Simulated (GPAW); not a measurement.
# Magnetic state of Co2 Re5 Co2 0001 from several starts, part 2 of 2

Wanted: the moments of Co2 Re5 Co2 0001 and the energy of each order that was tried.

GPAW 26.7.0; PBE; plane waves with GPAW's PAW setups, scalar-relativistic.

So far. Step 2 (Run 1 (ferro ++++)): After 47 cycles the largest moment stands at 1.88 μB.

## Step 3: Order 2, typed as antiferro ++--

Reversing part of the moments tests the sign of the couplings between them.

order2.py

```python
import json
import numpy as np
from ase import Atoms
from ase.parallel import paropen, parprint
from gpaw import GPAW

atoms = Atoms(['Co', 'Co', 'Re', 'Re', 'Re', 'Re', 'Re', 'Co', 'Co'],
    cell=[[2.761, 0.0, 0.0],
         [-1.3805, 2.391096, 0.0],
         [0.0, 0.0, 28.177366]],
    scaled_positions=[[0.0, 0.0, 0.212937],
         [0.333333, 0.666667, 0.272607],
         [0.0, 0.0, 0.341954],
         [0.333333, 0.666667, 0.420977],
         [0.0, 0.0, 0.5],
         [0.333333, 0.666667, 0.579023],
         [0.0, 0.0, 0.658046],
         [0.333333, 0.666667, 0.727393],
         [0.0, 0.0, 0.787063]],
    pbc=True,
    magmoms=[1.8, 1.8, 0.0, 0.0, 0.0, 0.0, 0.0, -1.8, -1.8])
atoms.calc = GPAW(mode={'name': 'pw', 'ecut': 450},
    xc='PBE',
    kpts={'size': (20, 20, 1), 'gamma': True},
    occupations={'name': 'fermi-dirac', 'width': 0.05},
    convergence={'density': 1e-05, 'energy': 1e-05},
    maxiter=200,
    mixer={'name': 'pulay', 'beta': 0.03, 'nmaxold': 8, 'weight': 100},
    symmetry={'tolerance': 1e-4},
    txt='order2.txt')
e = atoms.get_potential_energy(force_consistent=True)
res = {'free_energy': e, 'energy_sigma0': atoms.get_potential_energy(), 'fermi_energy': atoms.calc.get_fermi_level()}
res['moments'] = atoms.get_magnetic_moments().tolist()
res['total'] = atoms.get_magnetic_moment()
parprint('site moments (muB):', np.round(res['moments'], 3))
parprint(f"total moment: {res['total']:.3f} muB")
parprint(f'free energy: {e:.6f} eV')
atoms.calc.write('order2.gpw')
with paropen('results.json', 'w') as f:
    json.dump(res, f)
```

The run is started by

```bash
> OMP_NUM_THREADS=1 mpirun -n 4 gpaw python order2.py > order2.log
```

Numbers of over 12 decimals in the logs are rounded to 6 here.

What it wrote:

```text
site moments (muB): [ 1.875  1.33  -0.064 -0.003  0.     0.003  0.064 -1.33  -1.875]
total moment: -0.000 muB
free energy: -87.723090 eV

--- order2.txt ---
Input parameters:
  mode=PW(ecut=450),
  convergence={'density': 1e-05, 'energy': 1e-05},
  kpts=MonkhorstPack(size=(20, 20, 1), gamma=True),
  maxiter=200,
  mixer=Pulay(name='pulay', nmaxold=8, beta=0.03, weight=100, sigma=0.015, g_ss=None),
  occupations=Occupations(name='fermi-dirac', width=0.05),
  symmetry=Symmetry(tolerance=0.0001),
  xc=XC(name='PBE')

Diagonalizing LCAO Hamiltonian
Converting LCAO to pw mode

       Co

        Co

       Re

        Re

       Re

        Re

       Re

        Co

       Co

Atoms  # Å, Bohr magnetons
|   | symbol |         x |        y |         z |    initial magnetic moments |
|---|--------|-----------|----------|-----------|-----------------------------|
| 0 |     Co |  0.000000 | 0.000000 |  6.000004 | ( 0.0000,  0.0000,  1.8000) |
| 1 |     Co | -0.000001 | 1.594065 |  7.681347 | ( 0.0000,  0.0000,  1.8000) |
| 2 |     Re |  0.000000 | 0.000000 |  9.635363 | ( 0.0000,  0.0000,  0.0000) |
| 3 |     Re | -0.000001 | 1.594065 | 11.862023 | ( 0.0000,  0.0000,  0.0000) |
| 4 |     Re |  0.000000 | 0.000000 | 14.088683 | ( 0.0000,  0.0000,  0.0000) |
| 5 |     Re | -0.000001 | 1.594065 | 16.315343 | ( 0.0000,  0.0000,  0.0000) |
| 6 |     Re |  0.000000 | 0.000000 | 18.542003 | ( 0.0000,  0.0000,  0.0000) |
| 7 |     Co | -0.000001 | 1.594065 | 20.496019 | ( 0.0000,  0.0000, -1.8000) |
| 8 |     Co |  0.000000 | 0.000000 | 22.177362 | ( 0.0000,  0.0000, -1.8000) |

Unit cell  # Å
| periodic |         x |        y |         z |   lengths |     angles |
|----------|-----------|----------|-----------|-----------|------------|
|      yes |  2.761000 | 0.000000 |  0.000000 |  2.761000 |  90.000000 |
|      yes | -1.380500 | 2.391096 |  0.000000 |  2.761000 |  90.000000 |
|      yes |  0.000000 | 0.000000 | 28.177366 | 28.177366 | 120.000001 |

Number of symmetries: 6

BZ-sampling:
  Number of BZ points: 400
  Number of IBZ points: 44

  Monkhorst-Pack size: [20, 20, 1]
  Monkhorst-Pack shift: [0.025, 0.025, 0.0]

Plane wave coefficients: 4060
Cutoff: 450.000000 eV

Spin-components: 2 (collinear spins)
Bands:           65
Projectors:      54
Spin-degeneracy: 1
Datatype:        complex128

Parallelization:
  kpt:    4
  domain: 1
  band:   1

Density:
  Valence electrons: 101.0
  Components: 2
  Grid points: [ 14  14 140]
  Charge: 0.0  # |e|

Potential:
  Grid points: [ 14  14 140]

[... setups left out ...]
Reference energy: -2420048.617202  # eV

eigensolver:
  PPCG
  Converge bands: occupied
  niter=2

density mixing:
  Pulay-Mixer
  Linear mixing parameters: 0.03
  Old densities: 8
  Fourier metric: weight=100, sigma=0.015

occupation numbers:
  Fermi-Dirac:
    width: 0.0500  # eV

poisson solver:
  ecut: 3600.000000  # eV

xc functional:
  name: PBE with 2 nearest neighbor stencil

convergence criteria:
- Maximum integral of absolute [dens]ity change: 1e-05 electrons / valence electron
- Maximum [total energy] change in last 3 cyles: 1e-05 eV / valence electron
- Maximum integral of absolute [eigenst]ate change: 4e-08 eV^2 / valence electron
maximum number of iterations: 200

SCF iterations
|iter     |      energy | eigst |  dens |  magmom |
|---------|-------------|-------|-------|---------|
|iter:   1|       0s |  -94.549282 | +0.34 |       |  +0.0000|
|iter:   2|      11s | -145.752055 | +0.52 | -0.73 |  +0.0000|
|iter:   3|      22s |  -89.356948 | -0.24 | -0.48 |  +0.0000|
|iter:   4|      33s |  -89.088985 | -1.11 | -1.13 |  +0.0000|
|iter:   5|      44s |  -88.488753 | -1.73 | -1.13 |  -0.0000|
|iter:   6|      55s |  -87.863511 | -1.30 | -1.20 |  +0.0000|
|iter:   7|      66s |  -87.685620 | -1.92 | -1.31 |  -0.0000|
|iter:   8|      77s |  -87.665721 | -2.98 | -1.40 |  +0.0000|
|iter:   9|      88s |  -87.649467 | -3.43 | -1.40 |  -0.0008|
|iter:  10|      99s |  -87.542937 | -2.25 | -1.41 |  -0.0000|
[... 35 iterations left out ...]
|iter:  46|     471s |  -87.681155c| -7.46c| -4.42 |  +0.0000|
|iter:  47|     476s |  -87.681156c| -7.67c| -4.46 |  -0.0000|
|iter:  48|     482s |  -87.681157c| -7.50c| -4.52 |  +0.0000|
|iter:  49|     487s |  -87.681158c| -7.82c| -4.65 |  -0.0000|
|iter:  50|     492s |  -87.681159c| -7.82c| -4.69 |  +0.0000|
|iter:  51|     497s |  -87.681159c| -8.04c| -4.74 |  +0.0000|
|iter:  52|     503s |  -87.681159c| -8.14c| -4.76 |  -0.0000|
|iter:  53|     508s |  -87.681160c| -8.31c| -4.80 |  -0.0000|
|iter:  54|     513s |  -87.681159c| -8.37c| -4.91 |  -0.0000|
|iter:  55|     518s |  -87.681160c| -8.52c| -5.03c|  -0.0000|

Converged in 55 steps
Energy contributions relative to reference atoms: (reference = -2420048.617202)

Energy contributions:
  Kinetic:          57.942067
  Coulomb:         -59.497756
  Zero:              1.211500
  External:          0.000000
  Xc:              -87.295040
  Entropy:          -0.083861
  Spinorbit:         0.000000
  ----------------------------
  Free energy:     -87.723090
  Extrapolated:    -87.681160

dipole moment: (-33.000043, -31.040641, -0.000052)  # |e|*Ang

Total magnetic moment: (0.000000, 0.000000, -0.000000)

Local magnetic moments
|        x |        y |         z |
|----------|----------|-----------|
| 0.000000 | 0.000000 |  1.875006 |  # Co   0
| 0.000000 | 0.000000 |  1.330199 |  # Co   1
| 0.000000 | 0.000000 | -0.064101 |  # Re   2
| 0.000000 | 0.000000 | -0.003450 |  # Re   3
| 0.000000 | 0.000000 |  0.000000 |  # Re   4
| 0.000000 | 0.000000 |  0.003450 |  # Re   5
| 0.000000 | 0.000000 |  0.064102 |  # Re   6
| 0.000000 | 0.000000 | -1.330200 |  # Co   7
| 0.000000 | 0.000000 | -1.875007 |  # Co   8

Fermi level: 6.619
Eigenvalues  # (at kpt = [-0.000, -0.000, 0.000])
| band index |      eig [eV] | occ [0-1] |      eig [eV] | occ [0-1] |
|------------|---------------|-----------|---------------|-----------|
|          0 |       -35.687 |     1.000 |       -35.687 |     1.000 |
|        ... |               |           |               |           |
|         48 |         5.749 |     1.000 |         5.749 |     1.000 |
|         49 |         5.749 |     1.000 |         5.749 |     1.000 |
|         50 |         6.060 |     1.000 |         6.060 |     1.000 |
|         51 |         6.061 |     1.000 |         6.061 |     1.000 |
|         52 |         6.372 |     0.993 |         6.372 |     0.993 |
|         53 |         6.525 |     0.869 |         6.525 |     0.869 |
|         54 |         6.583 |     0.675 |         6.583 |     0.675 |
|         55 |         6.583 |     0.675 |         6.583 |     0.675 |
|         56 |         7.278 |     0.000 |         7.278 |     0.000 |
|         57 |         7.278 |     0.000 |         7.278 |     0.000 |
|         58 |         7.527 |     0.000 |         7.527 |     0.000 |
|         59 |         7.527 |     0.000 |         7.527 |     0.000 |
|         60 |         7.917 |     0.000 |         7.917 |     0.000 |
|         61 |         8.141 |     0.000 |         8.141 |     0.000 |
|         62 |         8.260 |     0.000 |         8.260 |     0.000 |
|         63 |         8.260 |     0.000 |         8.260 |     0.000 |
|         64 |         9.088 |     0.000 |         9.088 |     0.000 |

No gap
No difference between direct/indirect transitions
```

Elapsed: 9 min, on 4 MPI ranks of Arm Neoverse V1, shared host; peak memory 1.3 GiB; 36 min of CPU time.

Spin moment in the augmentation sphere by atom:

```csv
atom,spin moment in the augmentation sphere (μB)
Co1,1.88
Co2,1.33
Re3,-0.06
Re4,0.00
Re5,0.00
Re6,0.00
Re7,0.06
Co8,-1.33
Co9,-1.88
```

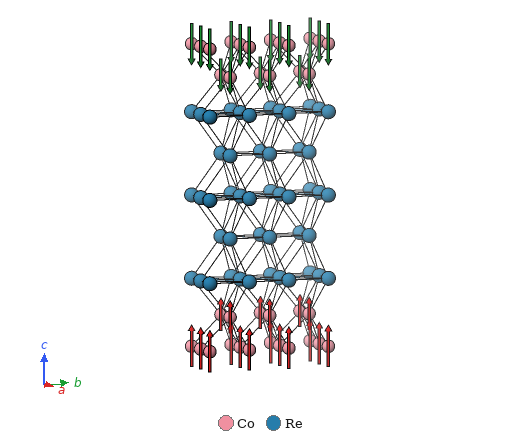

Spin moment in the augmentation sphere as arrows, the longest 1.88 μB. Up and down stand for the sign. Arrows give size and sign along the axis of quantisation, drawn up and down the page. The two directions have two colours. Bonds to atoms that aren't drawn are left out. 2×3×1 cells are drawn. Some periodic images of atoms are drawn too.

Numbers from this step:

```yaml
magnetization: 0 μB
final_state: antiferromagnetic
```

It lies 1.94 meV a seeded atom over the first start, and its largest moment is 1.88 μB against 1.88 μB.

## Step 4: The states side by side

These are free energies at a smearing of 0.05 eV, so its entropy term is in the differences. They are divided by the number of seeded atoms, so that cells of unlike size compare.

Orders:

```csv
start,final state,typed order kept,energy over the lowest (meV a seeded atom),largest site moment (μB),net moment (μB a primitive cell),mesh matched,CPU time (s)
ferro ++++,ferromagnetic,yes,0,1.876,6.194,yes,2025
antiferro ++--,antiferromagnetic,yes,1.937,1.875,0,yes,2160
```

## Step 5: Outcome

- lowest state found: ferromagnetic (typed ferro ++++)
- largest site moment: 1.88 μB
- next state: antiferromagnetic, 1.94 meV a seeded atom higher

The lowest state found is ferromagnetic, reached from the start ferro ++++, with moments up to 1.88 μB. The two lowest states lie so close that the mesh, the functional or spin–orbit coupling could swap them. Only 2 starts are shown; other collinear patterns, canted and longer-period orders are not.

[Logs and program files are shortened in this print: banners, set-up blocks, solver, clock and traceback lines can be left out without a mark of their own.]

[Logs are printed without paths, hosts, clocks, repeated set-up lines and the standing remarks that a program may print on its own settings, such as how far it seeks lower states.]

[Hosts, paths, dates, database ids (printed as entryN), source tags and the programs' standing remarks are cut or masked in the printed files.]

[Where a cell is said to come from a database of computed structures, the database is the Materials Project.]
